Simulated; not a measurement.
# Al(111) / 3 layers Cd(0001) / Al(111): conductance against the smearing width

Aim: how far does the smearing width move the conductance of Al(111) / 3 layers Cd(0001) / Al(111), and what does each rung cost?

Method: plane-wave DFT, PBE, PAW files; ballistic transport by layer matching (Landauer), zero bias.

**1. Set-up**

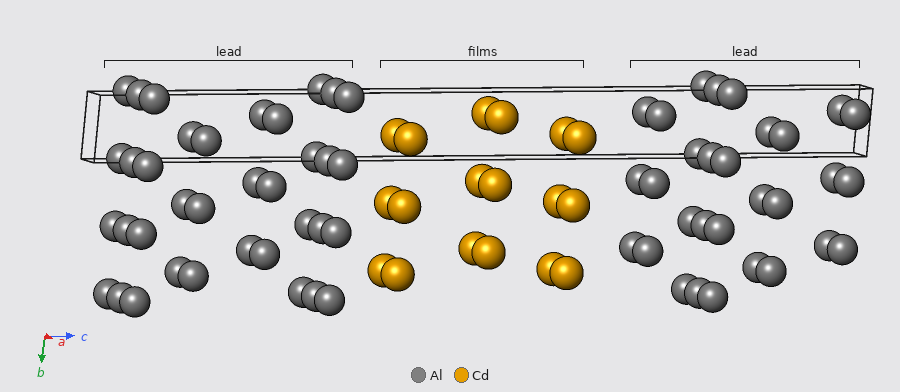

The starting structure, seen from the side, with the c axis across the page (aluminium grey, cadmium orange). 2×3×1 cells are drawn. Some periodic images of atoms are drawn too.

The cell holds 11 atoms: 8 Al and 3 Cd. Cell: a = 2.862 Å, b = 2.862 Å, c = 27.823 Å, α = 90.0°, β = 90.0°, γ = 120.0°. It derives from Al and Cd. Regions: lead, 8 atoms (8 Al); films, 3 atoms (3 Cd). The structure is stacked along c, and the current runs across the ab planes.

Coordinates:

```cif
data_structure
_symmetry_space_group_name_H-M 'P 1'
_symmetry_Int_Tables_number 1
_cell_length_a 2.8623
_cell_length_b 2.8623
_cell_length_c 27.8233
_cell_angle_alpha 90.000
_cell_angle_beta 90.000
_cell_angle_gamma 120.000
_cell_volume 197.42
loop_
_atom_site_label
_atom_site_type_symbol
_atom_site_fract_x
_atom_site_fract_y
_atom_site_fract_z
_atom_site_occupancy
Al1 Al 0.00000 0.00000 0.04200 1
Al2 Al 0.33333 0.66667 0.12600 1
Al3 Al 0.66667 0.33333 0.20999 1
Al4 Al 0.00000 0.00000 0.29399 1
Cd5 Cd 0.33333 0.66667 0.39066 1
Cd6 Cd 0.66667 0.33333 0.50000 1
Cd7 Cd 0.33333 0.66667 0.60934 1
Al8 Al 0.66667 0.33333 0.70601 1
Al9 Al 0.00000 0.00000 0.79001 1
Al10 Al 0.33333 0.66667 0.87400 1
Al11 Al 0.66667 0.33333 0.95800 1
```

**2. Rung 1**

This rung of a ladder sets the smearing width to 0.4 eV, coarser than advised. Energies from -0.27 to 0.27 eV in steps of 0.036 eV cover the slope of the Fermi function at 300 K, so the program can form a conductance.

input.yaml

```yaml
crystal:
  lattice:
    - [2.862347037, 0.0, 0.0]
    - [-1.4311735185, 2.4788652485, 0.0]
    - [0.0, 0.0, 27.8232768639]
  atoms:
    - { symbol: Al, position: [0.0, 0.0, 0.0419989454] }
    - { symbol: Al, position: [0.3333333333, 0.6666666667, 0.1259968361] }
    - { symbol: Al, position: [0.6666666667, 0.3333333333, 0.2099947268] }
    - { symbol: Al, position: [0.0, 0.0, 0.2939926175] }
    - { symbol: Cd, position: [0.3333333333, 0.6666666667, 0.3906610419] }
    - { symbol: Cd, position: [0.6666666667, 0.3333333333, 0.5] }
    - { symbol: Cd, position: [0.3333333333, 0.6666666667, 0.6093389581] }
    - { symbol: Al, position: [0.6666666667, 0.3333333333, 0.7060073825] }
    - { symbol: Al, position: [0.0, 0.0, 0.7900052732] }
    - { symbol: Al, position: [0.3333333333, 0.6666666667, 0.8740031639] }
    - { symbol: Al, position: [0.6666666667, 0.3333333333, 0.9580010546] }
kpoints:
  mp_grid: { grid: [13, 13, 1] }
hamiltonian:
  xc: pbe
scf:
  occupations: { method: fermi_dirac, width: 0.4 }
output:
  transmission:
    leads: [[0, 1]]
    kmesh: [20, 20]
    e_range: [-0.27, 0.27]
    de: 0.036
```

On the command line:

```bash
$ dft run input.yaml --threads 4 --pin off --max-ram 8192MiB --backend cpu --events-out ev --progress --plain --runs-dir out
```

Numbers of over 12 decimals in the logs are rounded to 6 here.

Output:

```text
band count auto-derived: 60 (N_el = 84.0; filled up to band 42; 53 by the electrons, moments and atoms)
Engine: dft, x86_64-unknown-linux-gnu
Pseudopotentials: kind: paw
Pseudopotential: Al, paw, valence charge 3, recommended cutoff 420 eV (normal), Al.paw
Pseudopotential: Cd, paw, valence charge 20, recommended cutoff 420 eV (normal), Cd.paw
Functional definition: PBE
  parameter kappa = 0.804
  parameter beta = 0.066725
  exchange = pbe_x(kappa = kappa, mu = beta*pi^2/3)
  correlation = pbe_c(beta = beta)
Crystal: 11 atoms, lattice volume = 197.417 Å³
Basis set: ecut = 420 eV, 3873 PW (Γ)
Bands: 60, of which v1, the nominal top of the filled ones, is band 42 counted from 1 (41 counted from 0)
Symmetry: 6 space group operations
Space group: P3m1 (ITA 156), of the structure as read, at distance tolerance 5.8e-5 Å
k-points: 21 of 169 (time reversal used)
Non-local potential: Al, projectors of the file, l = 0: 2, l = 1: 2, l = 2: 1
Non-local potential: Cd, projectors of the file, l = 0: 3, l = 1: 2, l = 2: 2, l = 3: 1
PAW form: soft (Blöchl's): semilocal exchange-correlation on the pseudo side does not see the compensation charge
PAW one-centre angular grid: Al, 110 points (default); XC on 64 Gauss nodes
PAW one-centre angular grid: Cd, 590 points (default); XC on 64 Gauss nodes
Initial density: superposition of atomic densities (neutral atoms: chi_scale 0, normalization atom), corrected by the library's trained network
Initial wavefunctions: pseudopotential atomic-orbital guess
Functional: x = pbe(κ = 0.804, μ = 0.219515), c = pbe(β = 0.066725)
SCF iter   1: F=—  HF=-29064.007990 eV  |F-HF|=—  |Δ(HF+E_count)|=         —  Δρ=1.77e-3  dr2=3.34e-1  ethr=1.77e-3  ⟨swp⟩=9.0  Hψ=5709  notcnv=0
preconditioner: auto → Kerker (q_TF=auto, 2.366 Å⁻¹)  [metal: Δε(μ)=0.010 eV  Ē_g=10.661 eV  σ=0.400 eV  W_gap=0.01  n_scr=20 (ndim 8)  ℏωp=20.5 eV  f_vac=0.000  D(μ)=4.27/eV (n_scr^D=16)]
SCF iter   2: F=—  HF=-29064.004811 eV  |F-HF|=—  |Δ(HF+E_count)|=   3.18e-3  Δρ=1.04e-3  dr2=1.30e-1  ethr=3.98e-4  ⟨swp⟩=1.0  Hψ=1449  notcnv=0
SCF iter   3: F=—  HF=-29064.001777 eV  |F-HF|=—  |Δ(HF+E_count)|=   3.03e-3  Δρ=3.36e-4  dr2=3.93e-3  ethr=1.54e-4  ⟨swp⟩=1.0  Hψ=1260  notcnv=0
SCF iter   4: F=—  HF=-29064.001644 eV  |F-HF|=—  |Δ(HF+E_count)|=   1.33e-4  Δρ=8.95e-5  dr2=1.76e-4  ethr=4.67e-6  ⟨swp⟩=1.0  Hψ=1260  notcnv=0
SCF iter   5: F=—  HF=-29064.001643 eV  |F-HF|=—  |Δ(HF+E_count)|=   7.80e-7  Δρ=3.50e-5  dr2=2.02e-5  ethr=2.09e-7  ⟨swp⟩=1.3  Hψ=1294  notcnv=0
SCF iter   6: F=—  HF=-29064.001768 eV  |F-HF|=—  |Δ(HF+E_count)|=   1.25e-4  Δρ=9.70e-6  dr2=8.73e-7  ethr=2.41e-8  ⟨swp⟩=1.3  Hψ=1302  notcnv=0
SCF iter   7: F=—  HF=-29064.001768 eV  |F-HF|=—  |Δ(HF+E_count)|=   1.12e-7  Δρ=2.28e-6  dr2=1.07e-7  ethr=1.19e-10  ⟨swp⟩=7.1  Hψ=3910  notcnv=0
SCF iter   8: F=-29064.001768 eV  HF=-29064.001768 eV  |F-HF|=1.12e-8  |Δ(HF+E_count)|=   1.00e-8  Δρ=8.01e-7  dr2=1.17e-8  ethr=1.19e-10  ⟨swp⟩=2.1  Hψ=2059  notcnv=0
SCF 1 converged in 8 iterations: F = -29064.001768 eV  dr2 = 1.17e-8
  greatest PAW one-centre occupation: 1.000 electrons in one spin orbital (limit 2), on the Cd atom at site 4 (counted from 0), in its partial waves of l = 0
transmission: 159 of 1540 steps passed
transmission: 315 of 1540 steps passed
[...]
transmission: 1540 of 1540 steps passed
SCF converged after 8 iterations
Free energy (F): -29064.001768 eV
Harris-Foulkes:  -29064.001768 eV  (|F-HF|=1.12e-8)
Internal energy: -29061.764595 eV  (E = F + TS)
E sigma→0 (E₀):  -29062.883182 eV
Entropy (-TS):   -2.237173 eV (-203.379 meV/atom)
Fermi energy:    10.131735 eV
--- Per-component energies (eV) ---
  E_band       = -1324.020073
  E_kinetic    = 1698.057855
  E_local      = -74647.727510  (includes V_loc(G=0)·N_el)
  E_nonlocal   = 178.077826
  E_hartree    = 36994.299003
  E_xc         = -850.215956
  E_vxc        = -899.597103  (∫ρ·V_xc dr)
  E_paw        = -15983.278732  (= ΣΔE_a)
  E_vpaw       = -1641.413798  (= ΣTr[D̂ρ^β])
  E_aug_tail   = 0.000020  (compensation charges beyond the density's cutoff)
  E_ewald      = 23549.022900
  E_smearing   = -2.237173  (= −TS)
  E_closure    = -0.000000  (closes the sum)
  Σ components = -29064.001768   (vs F -29064.001768, Δ=0.00e0)
--- Band table (eV; the first three rows and the last of 21) ---
  k-point 0: bands = [... 38 lower, 6.8739, 7.1234, 9.4652, 9.5173, 12.2068, 12.3685, 15.1433, 15.4897, ... 14 higher]
  k-point 1: bands = [... 38 lower, 6.9953, 7.2983, 9.6065, 9.6688, 12.3544, 12.4977, 15.2836, 15.6043, ... 14 higher]
  k-point 2: bands = [... 38 lower, 7.3645, 7.8014, 10.0210, 10.1177, 12.7698, 12.8706, 15.3948, 15.7253, ... 14 higher]
  k-point 20: bands = [... 38 lower, 8.5179, 8.6920, 8.8217, 9.2135, 9.4132, 9.7695, 10.1811, 10.5432, ... 14 higher]
--- Transmission ---
  basis      : 61 plane waves across, 35 finite elements along
  points     : 44, standing for a mesh of 20 x 20
  filling    : by the input's occupations and mesh, since the crystals that have channels conduct as metals do. If one of these is a semiconductor, that mesh has misplaced its level
  energies   : 16 from -0.270000 to 0.270000 eV about the Fermi level, 0.036000 eV apart; the leads are filled to 0.000000 eV, and channels, transmission and decay are at 0.018000 eV
  crystal 0  : Al1, at the sites [0, 1], period 2.3371 Å, over 18.70 Å; its Hamiltonian steps by up to 1.1 meV
    offset         : up to 0.0000 Å between an atom of the period and one for which it stands
    filled         : 47.4 meV under the level at which it is neutral
    channels       : 1.322500e0 a spin
    conductance    : 1.4415e15 S/m² at 300 K; may be off by some 0.0 % by where its bands' edges are placed, 6.3 % from the k-mesh, 1.5 % from the distance to neutral
    slowest decay  : 0.0277 /Å at (0.3500, 0.3000)
  junction   : crystal 0 to crystal 0, 0.70 to 26.18 Å
    transmission   : 5.708156e-1 a spin
    conductance    : 6.0236e14 S/m² at 300 K (5.7076e14 on every other point, 5.9914e14 on every other energy)
    error estimate : 0.5 % from the energy spacing and 0.0 % from band edges of the leads and from resonances (wavevectors taken as independent; lower de), 8.6 % from the k-mesh, 0.4 % from the steps of its leads' Hamiltonians or their offsets (lay more layers), 0.3 % from the distance to neutral
    resistance     : 9.6640e-4 Ω µm² beyond half of each lead's own
```

It took 27 s on 4 threads of Intel Xeon Platinum 8175M at 2.50GHz (Skylake/Cascade Lake), shared host; peak memory 0.69 GiB.

Reading the cycles: dr2 is the Hartree energy of the density residual (eV), the measure of convergence; HF is the Harris–Foulkes estimate of the energy, which meets the free energy F at convergence.

The run finished; it serves as a test, and its numbers are not taken as the result.

**3. Rung 2**

This rung of a ladder sets the smearing width to 0.2 eV, coarser than advised.

input.yaml, as its differences from that of step 2:

```diff
@@ -22,3 +22,3 @@
 scf:
-  occupations: { method: fermi_dirac, width: 0.4 }
+  occupations: { method: fermi_dirac, width: 0.2 }
 output:
```

Output:

```text
[...]
Crystal: 11 atoms, lattice volume = 197.417 Å³
Basis set: ecut = 420 eV, 3873 PW (Γ)
Bands: 55, of which v1, the nominal top of the filled ones, is band 42 counted from 1 (41 counted from 0)
Symmetry: 6 space group operations
[...]
k-points: 21 of 169 (time reversal used)
[...]
SCF iter   1: F=—  HF=-29063.161167 eV  |F-HF|=—  |Δ(HF+E_count)|=         —  Δρ=1.96e-3  dr2=4.81e-1  ethr=1.77e-3  ⟨swp⟩=9.1  Hψ=5064  notcnv=0  defer=5
[...]
SCF iter   7: F=-29063.154838 eV  HF=-29063.154838 eV  |F-HF|=8.42e-8  |Δ(HF+E_count)|=   1.18e-7  Δρ=2.45e-6  dr2=9.49e-8  ethr=1.19e-10  ⟨swp⟩=6.4  Hψ=3750  notcnv=0
SCF 1 converged in 7 iterations: F = -29063.154838 eV  dr2 = 9.49e-8
[...]
transmission: 159 of 1540 steps passed
transmission: 315 of 1540 steps passed
[...]
transmission: 1540 of 1540 steps passed
SCF converged after 7 iterations
Free energy (F): -29063.154838 eV
[...]
Internal energy: -29062.581545 eV  (E = F + TS)
E sigma→0 (E₀):  -29062.868192 eV
Entropy (-TS):   -0.573293 eV (-52.118 meV/atom)
Fermi energy:    10.141949 eV
[...]
--- Band table (eV; the first three rows and the last of 21) ---
  k-point 0: bands = [... 38 lower, 6.8732, 7.1231, 9.4648, 9.5169, 12.2064, 12.3682, 15.1418, 15.4904, ... 9 higher]
  k-point 1: bands = [... 38 lower, 6.9947, 7.2979, 9.6062, 9.6683, 12.3540, 12.4974, 15.2822, 15.6050, ... 9 higher]
  k-point 2: bands = [... 38 lower, 7.3640, 7.8011, 10.0209, 10.1169, 12.7695, 12.8704, 15.3962, 15.7315, ... 9 higher]
  k-point 20: bands = [... 38 lower, 8.5219, 8.6944, 8.8225, 9.2125, 9.4160, 9.7656, 10.1772, 10.5412, ... 9 higher]
--- Transmission ---
  basis      : 61 plane waves across, 35 finite elements along
  points     : 44, standing for a mesh of 20 x 20
[...]
filled         : 48.3 meV under the level at which it is neutral
    channels       : 1.322500e0 a spin
[...]
slowest decay  : 0.0282 /Å at (0.3500, 0.3000)
  junction   : crystal 0 to crystal 0, 0.70 to 26.18 Å
    transmission   : 5.699444e-1 a spin
[...]
resistance     : 9.6392e-4 Ω µm² beyond half of each lead's own
```

The job ended after 27 s (4 threads; peak memory 0.64 GiB; 95 s of CPU time).

The run finished; it serves as a test, and its numbers are not taken as the result.

**4. Rung 3**

This rung of a ladder sets the smearing width to 0.1 eV.

input.yaml, as its differences from that of step 3:

```diff
@@ -22,3 +22,3 @@
 scf:
-  occupations: { method: fermi_dirac, width: 0.2 }
+  occupations: { method: fermi_dirac, width: 0.1 }
 output:
```

Output:

```text
[...]
Crystal: 11 atoms, lattice volume = 197.417 Å³
Basis set: ecut = 420 eV, 3873 PW (Γ)
Bands: 53, of which v1, the nominal top of the filled ones, is band 42 counted from 1 (41 counted from 0)
Symmetry: 6 space group operations
[...]
k-points: 21 of 169 (time reversal used)
[...]
SCF iter   1: F=—  HF=-29062.946656 eV  |F-HF|=—  |Δ(HF+E_count)|=         —  Δρ=2.08e-3  dr2=6.30e-1  ethr=1.77e-3  ⟨swp⟩=10.5  Hψ=4846  notcnv=0  defer=3
[...]
SCF iter   8: F=-29062.939754 eV  HF=-29062.939754 eV  |F-HF|=2.32e-8  |Δ(HF+E_count)|=   1.03e-8  Δρ=9.01e-7  dr2=2.39e-8  ethr=1.19e-10  ⟨swp⟩=7.8  Hψ=3087  notcnv=0
SCF 1 converged in 8 iterations: F = -29062.939754 eV  dr2 = 2.39e-8
[...]
transmission: 159 of 1540 steps passed
transmission: 315 of 1540 steps passed
[...]
transmission: 1540 of 1540 steps passed
SCF converged after 8 iterations
Free energy (F): -29062.939754 eV
[...]
Internal energy: -29062.797832 eV  (E = F + TS)
E sigma→0 (E₀):  -29062.868793 eV
Entropy (-TS):   -0.141922 eV (-12.902 meV/atom)
Fermi energy:    10.129308 eV
[...]
--- Band table (eV; the first three rows and the last of 21) ---
  k-point 0: bands = [... 38 lower, 6.8729, 7.1234, 9.4648, 9.5168, 12.2062, 12.3683, 15.1412, 15.4908, ... 7 higher]
  k-point 1: bands = [... 38 lower, 6.9943, 7.2982, 9.6062, 9.6682, 12.3537, 12.4976, 15.2816, 15.6054, ... 7 higher]
  k-point 2: bands = [... 38 lower, 7.3637, 7.8013, 10.0210, 10.1167, 12.7693, 12.8705, 15.3971, 15.7354, ... 7 higher]
  k-point 20: bands = [... 38 lower, 8.5243, 8.6954, 8.8221, 9.2112, 9.4173, 9.7631, 10.1745, 10.5404, ... 7 higher]
--- Transmission ---
  basis      : 61 plane waves across, 35 finite elements along
  points     : 44, standing for a mesh of 20 x 20
[...]
filled         : 69.4 meV under the level at which it is neutral
    channels       : 1.322500e0 a spin
[...]
slowest decay  : 0.0379 /Å at (0.3500, 0.3000)
  junction   : crystal 0 to crystal 0, 0.70 to 26.18 Å
    transmission   : 5.658428e-1 a spin
[...]
resistance     : 9.7238e-4 Ω µm² beyond half of each lead's own
```

Wall time 25 s (4 threads); peak memory 0.64 GiB; 92 s of CPU time.

This step gave:

* free energy: -29062.9398 eV
* energy at zero smearing: -29062.8688 eV
* Fermi energy: 10.13 eV
* cell area: 7.095 Å²
* step of the lead's potential: 8.6 meV
* ballistic conductance of the lead: 1.43e15 S/m²
* estimated errors of the lead's conductance: 0, 6.2, 2.1 % (band edges, k-mesh, distance from neutral)
* lead conductance per cell: 1.314 G₀
* conductance of the junction: 5.99e14 S/m²
* junction conductance per cell: 0.5486 G₀
* estimated errors of the junction's conductance: 0.5, 0, 8.7, 3.4, 0.4 % (energy step, band edges, k-mesh, leads' steps, distance from neutral)
* area resistance that the stack adds (contact term taken off, spin by spin): 0.9724 fΩ m²

Per spin. Transmission, zone mean against energy, zero at the Fermi level:

```csv
energy (eV),"transmission, zone mean"
-0.270,0.554
-0.234,0.548
-0.198,0.560
-0.162,0.545
-0.126,0.564
-0.090,0.539
-0.054,0.530
-0.018,0.529
0.018,0.566
0.054,0.560
0.090,0.534
0.126,0.534
0.162,0.559
0.198,0.534
0.234,0.545
0.270,0.559
```

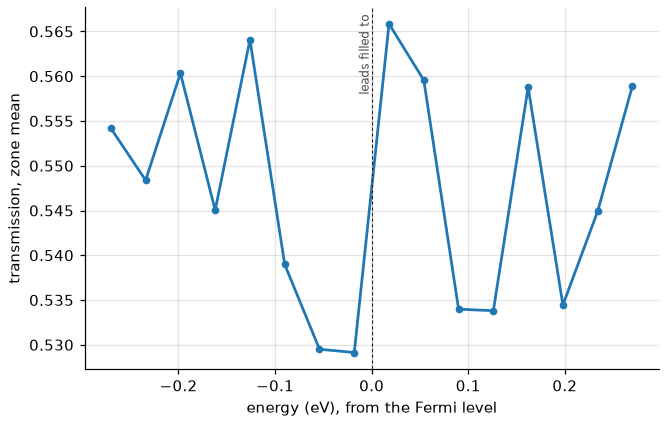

Transmission, zone mean, plotted against energy.

The lead's potential steps by 8.6 meV from period to period, small in itself. The program estimates the junction's conductance to 8.7 % from the k-mesh, 0.4 % from the leads' distance from neutral and 3.4 % from their steps.

**5. Rung 4**

This rung of a ladder sets the smearing width to 0.05 eV.

input.yaml, as its differences from that of step 4:

```diff
@@ -22,3 +22,3 @@
 scf:
-  occupations: { method: fermi_dirac, width: 0.1 }
+  occupations: { method: fermi_dirac, width: 0.05 }
 output:
```

Output:

```text
[...]
Crystal: 11 atoms, lattice volume = 197.417 Å³
Basis set: ecut = 420 eV, 3873 PW (Γ)
Bands: 53, of which v1, the nominal top of the filled ones, is band 42 counted from 1 (41 counted from 0)
Symmetry: 6 space group operations
[...]
k-points: 21 of 169 (time reversal used)
[...]
--- Transmission ---
  basis      : 61 plane waves across, 35 finite elements along
  points     : 44, standing for a mesh of 20 x 20
[...]
filled         : 93.3 meV under the level at which it is neutral
    channels       : 1.322500e0 a spin
[...]
slowest decay  : 0.0464 /Å at (0.3500, 0.3000)
  junction   : crystal 0 to crystal 0, 0.70 to 26.18 Å
    transmission   : 5.663328e-1 a spin
[...]
resistance     : 9.8341e-4 Ω µm² beyond half of each lead's own
[key lines of the parts left out:]
SCF converged after 8 iterations
Free energy (F): -29062.887753 eV
Fermi energy:    10.113995 eV
```

It took 27 s on 4 threads; peak memory 0.64 GiB; 95 s of CPU time.

This step gave:

```yaml
free_energy: -29062.8878 eV
energy_at_zero_smearing: -29062.8715 eV
fermi_energy: 10.11 eV
step_of_the_lead_s_potential: 14.4 meV
estimated_errors_of_the_lead_s_conductance: 0, 6.1, 2.6 % (band edges, k-mesh, distance from neutral)
lead_conductance_per_cell: 1.307 G₀
conductance_of_the_junction: 5.94e14 S/m²
junction_conductance_per_cell: 0.5437 G₀
estimated_errors_of_the_junction_s_conductance: 0.2, 0, 9.2, 6.4, 0.1 % (energy step, band edges, k-mesh, leads' steps, distance from neutral)
area_resistance_that_the_stack_adds_contact_term_taken_off_spin_by_spin: 0.9834 fΩ m²
```

Per spin. Table of transmission, zone mean by energy, zero at the Fermi level:

```csv
energy (eV),"transmission, zone mean"
-0.270,0.556
-0.234,0.550
-0.198,0.548
-0.162,0.555
-0.126,0.555
-0.090,0.554
-0.054,0.530
-0.018,0.529
0.018,0.566
0.054,0.565
0.090,0.537
0.126,0.532
0.162,0.539
0.198,0.541
0.234,0.532
0.270,0.551
```

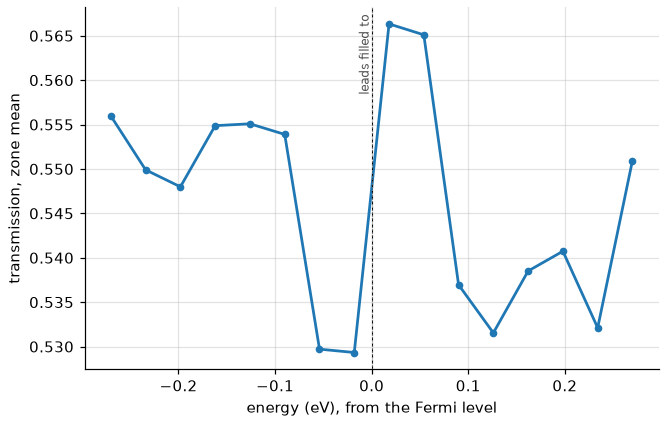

Transmission, zone mean against energy.

The conductance of the junction is 5.9e14 S/m², 0.88 % under the 6.0e14 S/m² of the last finished run, within the error estimates, leads' steps apart, of 8.7 and 9.2 %.

[end of part 1 of 2]

[Logs are printed without paths, hosts, clocks, repeated set-up lines and the standing remarks that a program may print on its own settings, such as how far it seeks lower states.]

[Hosts, paths, dates, database ids (printed as entryN), source tags and the programs' standing remarks are cut or masked in the printed files.]
